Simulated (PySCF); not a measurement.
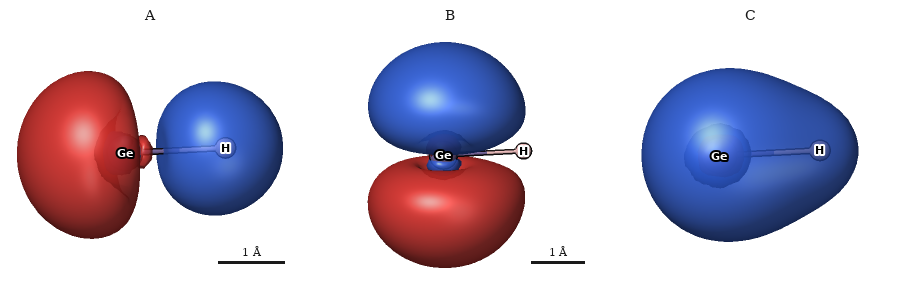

GeH (charge +1). Three frontier orbitals, each drawn at the value that holds 80 % of its norm (blue and red are the two phases), in no order; of a degenerate pair one member is drawn.

The calculation used PBE0/pcseg-2, non-relativistic, at a bond length of 1.589 Å in PySCF.

> Name the orbitals and rank them from lowest to highest energy.

Orbital C: σ, occupied, −21.59 eV; mainly on Ge (85 %).
Orbital A: σ, occupied, −15.06 eV; mainly on Ge (70 %).
Orbital B: π, empty, −10.23 eV; almost wholly on Ge.
